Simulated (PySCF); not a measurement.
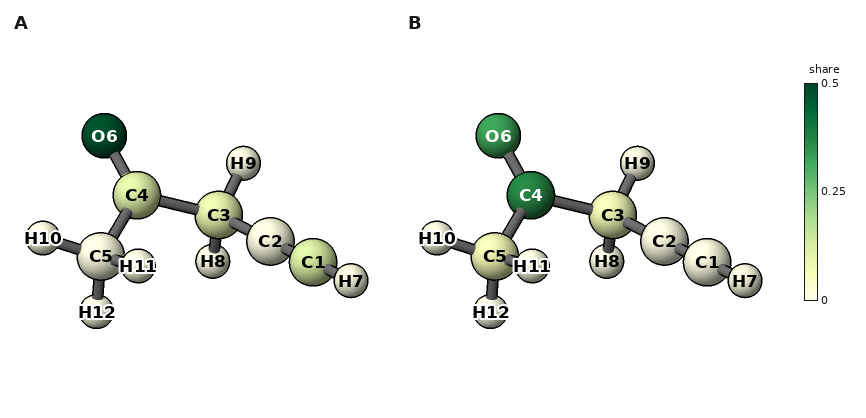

Each panel colours the atoms by their Löwdin share in one orbital (up to four of the largest shares; other atoms are shown as zero). The computed structure is the end point of a GFN2-xTB optimisation. No frequency run is at hand to confirm it as a minimum. Method: PBE0/def2-SVPD (PySCF 2.14.0).

> The panels show the HOMO, LUMO, in some order. Which is which?

A: HOMO, −7.39 eV; O6 0.47, C1 0.12, C4 0.10, C3 0.09
B: LUMO, −0.78 eV; C4 0.37, O6 0.32, C3 0.07, C5 0.07

Cost: the TDDFT PBE0/def2-SVPD run behind this (12 atoms in its input) needed 39 s of wall time on one thread of Intel Xeon at 2.7 GHz, with a peak memory of 0.73 GiB. The host was shared, so the time is rough.
